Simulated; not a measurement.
**From PBEsol to G0W0: Te2Pd (1T monolayer)**

How far does one-shot GW move the PBEsol gap of Te2Pd (1T monolayer)?

Main program and level: unnamed code; PBEsol, then G0W0 on it, plane waves, PAW.

## Step 1: Starting point

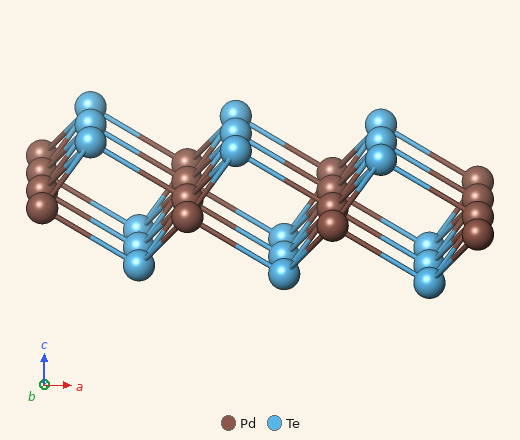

The cell as given, nearly edge on (palladium brown, tellurium blue). 3×3×1 cells are drawn. Some periodic images of atoms are drawn too.

The cell holds 3 atoms: 1 Pd and 2 Te. Cell: a = 3.971 Å, b = 3.971 Å, c = 28.600 Å, α = 90.0°, β = 90.0°, γ = 120.0°. Vacuum lies along c.

The structure was relaxed with PBEsol. The runs that relaxed it are not among those shown. Spin-orbit coupling is left out unless a step names it. The default PAW set here is soft_2. Its files were made with PBE. The Coulomb interaction is cut off across the vacuum.

## Step 2: Bands along the symmetry lines

Levels along a band path, at the cheap level, show where the edges lie and whether the meshes to come will hold them.

This step: DFT, PBEsol, plane waves, PAW.

The input, input.yaml:

```yaml
crystal:
  lattice:
    - [3.9710432562, 0.0, 0.0]
    - [-1.9855216281, 3.4390243394, 0.0]
    - [0.0, 0.0, 28.6]
  atoms:
    - { symbol: Pd, position: [0.0, 0.0, 0.5] }
    - { symbol: Te, position: [0.3333333333, 0.6666666667, 0.5475690904] }
    - { symbol: Te, position: [0.6666666667, 0.3333333333, 0.4524309096] }
  periodic: [true, true, false]
kpoints:
  mp_grid: { grid: [6, 6, 1] }
  band_path:
    path:
      - [0, 0, 0]
      - [0.5, 0, 0]
      - [0.3333333333333, 0.3333333333333, 0]
      - [0, 0, 0]
    npoints: 10
hamiltonian:
  xc: pbesol
scf:
  occupations: { method: fermi_dirac, width: 0.02 }
  n_extra_bands: 5
output:
  eigenvalues: true
  write_density: true
  write_potential: true
  elf: true
  volumetric_format: npy
```

Run with:

```
dft run input.yaml --threads 4 --pin off --max-ram 13824MiB --backend cpu --events-out ev --progress --plain --runs-dir out
```

Numbers of over 12 decimals in the logs are rounded to 6 here.

Log:

```text
scf.n_extra_bands = 5 over 25 filled bands (N_el = 50.0): the run solves 30 bands
Engine: dft, aarch64-unknown-linux-gnu
Pseudopotentials: kind: paw
Pseudopotential: Pd, paw, valence charge 18, recommended cutoff 420 eV (normal), Pd.paw
Pseudopotential: Te, paw, valence charge 16, recommended cutoff 420 eV (normal), Te.paw
Functional definition: PBEsol
  exchange = pbesol_x
  correlation = pbesol_c
Crystal: 3 atoms, lattice volume = 390.576 Å³
Basis set: ecut = 420 eV, 7715 PW (Γ)
Bands: 30, of which v1, the nominal top of the filled ones, is band 25 counted from 1 (24 counted from 0)
Symmetry: 12 space group operations
Space group: P-3m1 (ITA 164), of the structure as read, at distance tolerance 7.3e-5 Å
k-points: 7 of 36
Non-local potential: Pd, projectors of the file, l = 0: 2, l = 1: 2, l = 2: 2, l = 3: 1
Non-local potential: Te, projectors of the file, l = 0: 2, l = 1: 2, l = 2: 2, l = 3: 2
PAW form: soft (Blöchl's): semilocal exchange-correlation on the pseudo side does not see the compensation charge
PAW frozen core: Pd, regenerated for the run's functional, and the local potential with it (the file was generated under x = pbe(κ = 0.804, μ = 0.219515), c = pbe(β = 0.066725))
PAW frozen core: Te, regenerated for the run's functional, and the local potential with it (the file was generated under x = pbe(κ = 0.804, μ = 0.219515), c = pbe(β = 0.066725))
PAW one-centre angular grid: Pd, 590 points (default); XC on 64 Gauss nodes
PAW one-centre angular grid: Te, 590 points (default); XC on 64 Gauss nodes
Initial density: superposition of atomic densities (neutral atoms: chi_scale 0, normalization atom), corrected by the library's trained network
Initial wavefunctions: pseudopotential atomic-orbital guess
Functional: x = pbesol(κ = 0.804, μ = 0.123457), c = pbesol(β = 0.046)
SCF iter   1: F=—  HF=-20710.299428 eV  |F-HF|=—  |Δ(HF+E_count)|=         —  Δρ=4.12e-3  dr2=8.90e-2  ethr=1.77e-3  ⟨swp⟩=16.0  Hψ=1536  notcnv=0
preconditioner: auto → Resta (q_TF=auto, 1.937 Å⁻¹)  ε∞=2.1  [insulator: Δε(μ)=0.533 eV  Ē_g=8.259 eV  σ=0.020 eV  W_gap=1.00  n_scr=46 (ndim 8)  ℏωp=8.8 eV  f_vac=0.765  D(μ)=0.00/eV (n_scr^D=0)  ε∞_Penn≈2.1  vacuum switching on, ρ_ref=4.9e-3 e/Å³]
SCF iter   2: F=—  HF=-20710.305349 eV  |F-HF|=—  |Δ(HF+E_count)|=   5.92e-3  Δρ=4.58e-3  dr2=1.39e-1  ethr=1.78e-4  ⟨swp⟩=4.3  Hψ=585  notcnv=0  defer=2
SCF iter   3: F=—  HF=-20710.284505 eV  |F-HF|=—  |Δ(HF+E_count)|=   2.08e-2  Δρ=7.25e-4  dr2=3.47e-3  ethr=1.78e-4  ⟨swp⟩=3.0  Hψ=331  notcnv=0  defer=2
SCF iter   4: F=—  HF=-20710.284302 eV  |F-HF|=—  |Δ(HF+E_count)|=   2.02e-4  Δρ=3.41e-4  dr2=9.82e-4  ethr=6.95e-6  ⟨swp⟩=4.3  Hψ=534  notcnv=0  defer=2
SCF iter   5: F=—  HF=-20710.284016 eV  |F-HF|=—  |Δ(HF+E_count)|=   2.86e-4  Δρ=8.36e-5  dr2=4.67e-5  ethr=1.96e-6  ⟨swp⟩=3.3  Hψ=424  notcnv=0  defer=2
SCF iter   6: F=—  HF=-20710.284094 eV  |F-HF|=—  |Δ(HF+E_count)|=   7.76e-5  Δρ=2.23e-5  dr2=2.94e-6  ethr=9.34e-8  ⟨swp⟩=3.4  Hψ=443  notcnv=0  defer=2
SCF iter   7: F=-20710.284094 eV  HF=-20710.284094 eV  |F-HF|=6.57e-8  |Δ(HF+E_count)|=   6.00e-7  Δρ=3.96e-6  dr2=8.32e-8  ethr=2.00e-10  ⟨swp⟩=8.7  Hψ=1096  notcnv=0
SCF 1 converged in 7 iterations: F = -20710.284094 eV  dr2 = 8.32e-8
  greatest PAW one-centre occupation: 0.999 electrons in one spin orbital (limit 2), on the Pd atom at site 0 (counted from 0), in its partial waves of l = 0
NSCF: frozen V_eff on 31 k-points
WARN: The output density's exchange-correlation potential varies sharply where the density is thin. Do not read a vacuum level from v_tot or v_xc, or from such a field of the output density. On a cell that repeats whose density bears no net charge and no dipole along the vacuum's axis use v_es (v_loc + v_h of the components); under efield.dipole_correction with no amplitude use v_es + v_field, which holds any externa [...]
SCF converged after 7 iterations
Free energy (F): -20710.284094 eV
Harris-Foulkes:  -20710.284094 eV  (|F-HF|=6.57e-8)
Internal energy: -20710.284093 eV  (E = F + TS)
E sigma→0 (E₀):  -20710.284094 eV
Entropy (-TS):   -0.000001 eV (-0.000 meV/atom)
Fermi energy:    -4.410055 eV
--- Per-component energies (eV) ---
  E_band       = -1556.211553
  E_kinetic    = 875.821222
  E_local      = -100417.180305  (includes V_loc(G=0)·N_el)
  E_nonlocal   = -397.559885
  E_hartree    = 49946.351218
  E_xc         = -414.734931
  E_vxc        = -419.895673  (∫ρ·V_xc dr)
  E_paw        = -12854.197789  (= ΣΔE_a)
  E_vpaw       = -1090.103538  (= ΣTr[D̂ρ^β])
  E_aug_tail   = -0.000177  (compensation charges beyond the density's cutoff)
  E_ewald      = 42550.164399
  E_core_change = 1.052154  (= ΣΔE_core)
  E_smearing   = -0.000001  (= −TS)
  E_closure    = -0.000000  (closes the sum)
  Σ components = -20710.284094   (vs F -20710.284094, Δ=0.00e0)
--- Band table (eV; the first three rows and the last of 7) ---
  k-point 0: bands = [... 21 lower, -6.6999, -5.3731, -4.6346, -4.6346, -2.8769, -2.8769, -0.6855 (-0.6877°), -0.6612, ... 1 higher]
  k-point 1: bands = [... 21 lower, -7.0168, -5.7165, -5.0751, -4.9639, -4.1628, -3.0582, -0.2401 (-0.2434°), -0.1237, ... 1 higher]
  k-point 2: bands = [... 21 lower, -7.5276, -7.0030, -6.1239, -5.8006, -3.9225, -3.1037, -0.8018, 0.4252, ... 1 higher]
  k-point 6: bands = [... 21 lower, -8.0886, -7.2257, -6.7511, -6.7511, -4.0551, -4.0551, 0.3889, 1.8628, ... 1 higher]
  ° read free of the cell's end (the report's vacuum.weakly_bound_levels)
```

Elapsed: 3.7 s, on 4 threads of Arm Neoverse V1, shared host; peak memory 0.69 GiB; 14 s of CPU time.

In the SCF lines HF is the Harris–Foulkes energy and dr2 the Hartree energy of the density residual, in eV; the loop may stop once dr2 is under the threshold and the program's other checks hold. Hψ counts applications of the Hamiltonian.

Numbers from this step:

```
filled bands                    : 25
gap                             : 0.2535 eV
valence top at                  : Γ
conduction bottom at            : k = (0.200, 0.000, 0.000)
least direct gap                : 0.5562 eV
cell height                     : 28.60 Å
thickness between outer atoms   : 2.721 Å
ionisation potential (top face) : 4.635 eV
electron affinity (top face)    : 4.381 eV
```

The gap is indirect, with the least direct gap 0.30 eV higher.

Electronic bands along the path, in eV, zero at the top of the highest nominally filled band:

| point | band 22 | band 23 | band 24 | band 25 | band 26 | band 27 | band 28 | band 29 |
| --- | --- | --- | --- | --- | --- | --- | --- | --- |
| Γ | -2.07 | -0.74 | 0.00 | 0.00 | 1.76 | 1.76 | 3.95 | 3.97 |
| M | -3.31 | -2.78 | -2.18 | -1.75 | 1.10 | 1.55 | 3.57 | 4.96 |
| K | -3.45 | -2.59 | -2.12 | -2.12 | 0.58 | 0.58 | 5.02 | 6.50 |
| Γ | -2.07 | -0.74 | 0.00 | 0.00 | 1.76 | 1.76 | 3.95 | 3.97 |

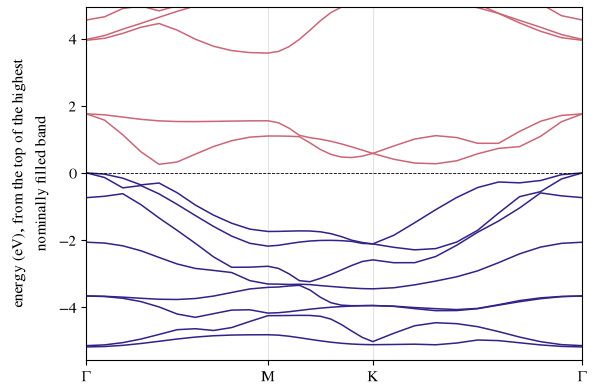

Electronic bands along the path; lines of filled and empty bands in two colours.

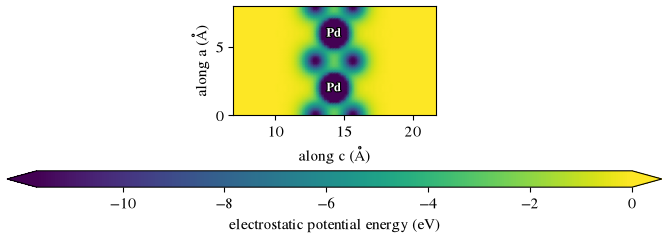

Electrostatic potential energy in the ca plane at fractional y = 0.000, with atoms of Pd within 0.2 Å of it. With pseudopotentials it is smooth inside the atoms' cores, unlike the true potential. The map starts off the cell's origin, so that atoms lie inside it. The far vacuum is left out of the map.

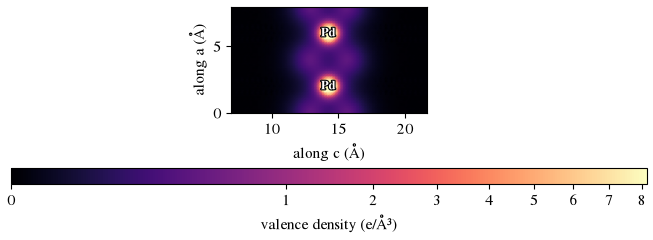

Valence density in the ca plane at fractional y = 0.000, with atoms of Pd within 0.2 Å of it. It is the smooth field of the valence electrons, not physical close to the nuclei. The map starts off the cell's origin, so that atoms lie inside it. The colour scale is stretched toward low values. The far vacuum is left out of the map.

## Step 3: One-shot GW

G0W0 replaces the xc potential by the self-energy, built once from these orbitals. Only a window of levels is corrected, while the sums run over the empty bands that the input names.

This step: G0W0 on PBEsol, plane waves, PAW.

input.yaml, the sections that differ from step 2:

```yaml
kpoints:
  mp_grid: { grid: [6, 6, 1] }
scf:
  occupations: { method: fixed }
  convergence: { dr2_threshold: 1.0e-10 }
gw:
  n_empty_bands: 519
  ecut_chi: 70.0
  qp_bands: [v2, c2]
  qp_kpoints: band_edges
  screening: { model: contour_deformation }
# crystal, hamiltonian: as in step 2
# output: removed
```

Log:

```text
[...]
Crystal: 3 atoms, lattice volume = 390.576 Å³
Basis set: ecut = 420 eV, 7715 PW (Γ)
Bands: 30, of which v1, the nominal top of the filled ones, is band 25 counted from 1 (24 counted from 0)
Symmetry: 12 space group operations
[...]
k-points: 7 of 36
[...]
SCF iter   1: F=—  HF=-20710.303671 eV  |F-HF|=—  |Δ(HF+E_count)|=         —  Δρ=4.23e-3  dr2=8.88e-2  ethr=1.77e-3  ⟨swp⟩=6.4  Hψ=1044  notcnv=0  defer=21
[...]
SCF iter  10: F=-20710.284094 eV  HF=-20710.284094 eV  |F-HF|=3.27e-11  |Δ(HF+E_count)|=  4.73e-11  Δρ=5.68e-8  dr2=9.68e-12  ethr=1.00e-12  ⟨swp⟩=21.7  Hψ=1243  notcnv=0
SCF 1 converged in 10 iterations: F = -20710.284094 eV  dr2 = 9.68e-12
[...]
NSCF: frozen V_eff on 7 k-points
G₀W₀ screening: q 1/7
[... further progress lines ...]
SCF converged after 10 iterations
Free energy (F): -20710.284094 eV
[...]
Internal energy: -20710.284094 eV  (E = F + TS)
E sigma→0 (E₀):  -20710.284094 eV
Fermi energy:    -4.634485 eV
[...]
--- Band table (eV; the first three rows and the last of 7) ---
  k-point 0: bands = [... 21 lower, -6.6998, -5.3729, -4.6345, -4.6345, -2.8767, -2.8767, -0.6851 (-0.6873°), -0.6610, ... 1 higher]
  k-point 1: bands = [... 21 lower, -7.0167, -5.7164, -5.0750, -4.9637, -4.1626, -3.0581, -0.2397 (-0.2431°), -0.1233, ... 1 higher]
  k-point 2: bands = [... 21 lower, -7.5275, -7.0029, -6.1238, -5.8004, -3.9223, -3.1035, -0.8017, 0.4255, ... 1 higher]
  k-point 6: bands = [... 21 lower, -8.0886, -7.2256, -6.7510, -6.7510, -4.0550, -4.0550, 0.3890, 1.8631, ... 1 higher]
  ° read free of the cell's end (the report's vacuum.weakly_bound_levels)
--- G₀W₀: contour deformation, 8 samples at zero and on the imaginary axis and 1 off it, 36 q-points, 519 empty bands' worth ---
  eigenvalues of the whole cell's RPA ε∞ on this k-mesh (on a slab, of 1 + 4πα/V) = 1.1833, 12.1819, 12.1819; static W/v taken at q = 0 is 0.279140
  gw.qp_kpoints: band_edges: 6 of 7 stored k-points solved, in 1 pass; an edge of the gap read off the rows below is read off those points alone
    valence top: of the k-points left out ik 3 came nearest to being solved in a further pass, in band 25 (counted from 1, as in the quasiparticle table): it holds the edge there only if its correction is more favourable than any solved in that band by at least 1.691 eV; those differ by 0.127 eV
    conduction bottom: of the k-points left out ik 3 came nearest to being solved in a further pass, in band 26 (counted from 1, as in the quasiparticle table): it holds the edge there only if its correction is more favourable than any solved in that band by at least 0.582 eV; those differ by 0.084 eV
  `?` marks the rows in doubt; gw_qp.tsv's column doubts and the gw_qp event give each row's grounds
    ik  band        ε_KS         Σx   Σc(E_QP)       V_xc       Z   E_QP_lin       E_QP  E_QP is
     0    24     -4.6345   -15.8407     0.5720   -15.2066  0.6557    -4.6969    -4.6966  root
     0    25     -4.6345   -15.8407     0.5720   -15.2066  0.6557    -4.6969    -4.6966  root
     0    26     -2.8767   -16.6884    -2.7205   -19.7898  0.6479    -2.4861    -2.4959  root
     0    27     -2.8767   -16.6884    -2.7205   -19.7898  0.6479    -2.4861    -2.4959  root
     1    24     -5.0750   -17.5485     1.1668   -16.3263  0.6628    -5.1268    -5.1304  root
     1    25     -4.9637   -14.1993     0.7232   -13.3419  0.6412    -5.0997    -5.0980  root
     1    26     -4.1626   -15.7178    -2.1903   -18.2491  0.6563    -3.8096    -3.8216  root
     1    27     -3.0581   -15.3563    -2.9462   -18.6411  0.6276    -2.7111    -2.7194  root
     2    24     -6.1238   -18.3149     1.8649   -16.3762  0.6376    -6.1981    -6.1975  root
     2    25     -5.8004   -17.0398     1.4294   -15.5382  0.6302    -5.8730    -5.8727  root
     2    26     -3.9223   -15.0251    -2.3920   -17.7137  0.6394    -3.6136    -3.6257  root
     2    27     -3.1035   -15.1643    -3.0347   -18.5334  0.6201    -2.7627    -2.7691  root
     4    24     -6.3453   -21.6269     2.4770   -19.1378  0.6391    -6.3574    -6.3573  root
     4    25     -5.0718   -16.0805     1.0213   -14.9552  0.6432    -5.1769    -5.1758  root
     4    26     -4.0664   -14.4183    -2.5387   -17.2722  0.6493    -3.7386    -3.7512  root
     4    27     -3.7536   -14.6702    -2.6517   -17.6341  0.6349    -3.4303    -3.4413  root ?
     5    24     -6.7776   -20.9711     2.8735   -18.0455  0.6217    -6.8307    -6.8298  root
     5    25     -6.0610   -18.3660     1.9545   -16.3307  0.6337    -6.1422    -6.1418  root
     5    26     -4.0762   -14.6189    -2.5107   -17.4407  0.6468    -3.7541    -3.7651  root
     5    27     -3.5329   -14.8517    -3.0204   -18.1923  0.6218    -3.1976    -3.2127  root
     6    24     -6.7510   -24.4463     3.5418   -20.8976  0.6139    -6.7580    -6.7580  root
     6    25     -6.7510   -24.4463     3.5418   -20.8976  0.6139    -6.7580    -6.7580  root
     6    26     -4.0550   -14.2012    -2.7128   -17.2230  0.6413    -3.7342    -3.7459  root
     6    27     -4.0550   -14.2012    -2.7128   -17.2230  0.6413    -3.7342    -3.7459  root
```

Wall time 3.7 min (4 threads); peak memory 3.6 GiB.

This step gave:

```yaml
bands_summed: 544
plane_waves_in_the_screening_matrix: 537
q_points_in_the_mesh: 36
g0w0_gap_on_the_mesh: 0.8750 eV
k_of_the_valence_top: 0, 0, 0
k_of_the_conduction_bottom: 0, 0.1667, 0
starting_gap_on_the_mesh: 0.4718 eV
z_at_the_valence_top: 0.6557
z_at_the_conduction_bottom: 0.6563
least_direct_g0w0_gap_on_the_computed_points: 1.276 eV
```

The gap on the mesh goes from 0.47 eV to 0.87 eV, a correction of +0.40 eV. Between the two edge states, bare exchange in place of the xc potential would open the gap by 3.17 eV, and correlation takes back 2.76 eV. The start differs from the 0.25 eV found before because this mesh misses an edge.

Limits: finite bands, cutoff and mesh; coarse mesh for a sheet; no spin polarisation; d states lean on the start; no spin-orbit coupling. v1 is the top filled band, c1 the lowest empty one. The levels before and after the correction (eV, zero at the valence-band top of each column):

|  | conduction bottom | valence top |
| --- | --- | --- |
| Kohn-Sham | 0.47 | 0.00 |
| G0W0 | 0.87 | 0.00 |

|  | level | occupation | energy (eV) |
| --- | --- | --- | --- |
| Kohn-Sham | Γ v2-v1 | 2 | 0.000 |
| Kohn-Sham | Γ c1-c2 | 0 | 1.758 |
| Kohn-Sham | (0 0.167 0) v2 | 2 | -0.441 |
| Kohn-Sham | (0 0.167 0) v1 | 2 | -0.329 |
| Kohn-Sham | (0 0.167 0) c1 | 0 | 0.472 |
| Kohn-Sham | (0 0.167 0) c2 | 0 | 1.576 |
| G0W0 | Γ v2-v1 | 2 | 0.000 |
| G0W0 | Γ c1-c2 | 0 | 2.201 |
| G0W0 | (0 0.167 0) v2 | 2 | -0.434 |
| G0W0 | (0 0.167 0) v1 | 2 | -0.401 |
| G0W0 | (0 0.167 0) c1 | 0 | 0.875 |
| G0W0 | (0 0.167 0) c2 | 0 | 1.977 |

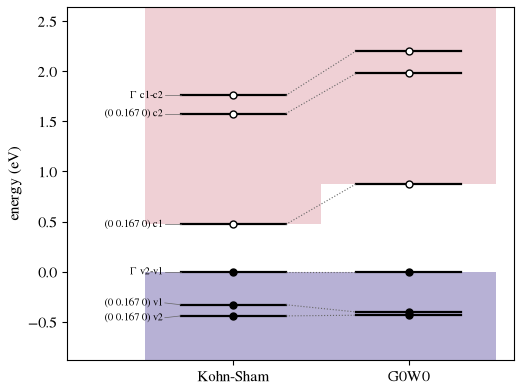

Levels before and after the correction. Shaded: valence and conduction bands. Filled marks are occupied levels, open marks empty ones.

How the two edges are built up, in eV (the quasiparticle level is the starting level plus Σx plus Σc less Vxc):

| run | edge | start | Σx | Σc | Vxc | Z | QP |
| --- | --- | --- | --- | --- | --- | --- | --- |
| G0W0 | valence top | -4.63 | -15.84 | 0.57 | -15.21 | 0.66 | -4.70 |
| G0W0 | conduction bottom | -4.16 | -15.72 | -2.19 | -18.25 | 0.66 | -3.82 |

[end of part 1 of 2]

[Paths, hosts, dates, memory and timing lines, banners, echoed tables and standing remarks are left out of the program output.]

[Logs are printed without paths, hosts, clocks, repeated set-up lines and the standing remarks that a program may print on its own settings, such as how far it seeks lower states.]

[Runs of the session that timed out or met a known fault of the program may be left out.]

[Cells called generated may have been cut or substituted from an entry of the Crystallography Open Database or the Materials Project.]

[Hosts, paths, dates, database ids (printed as entryN), source tags and the programs' standing remarks are cut or masked in the printed files.]
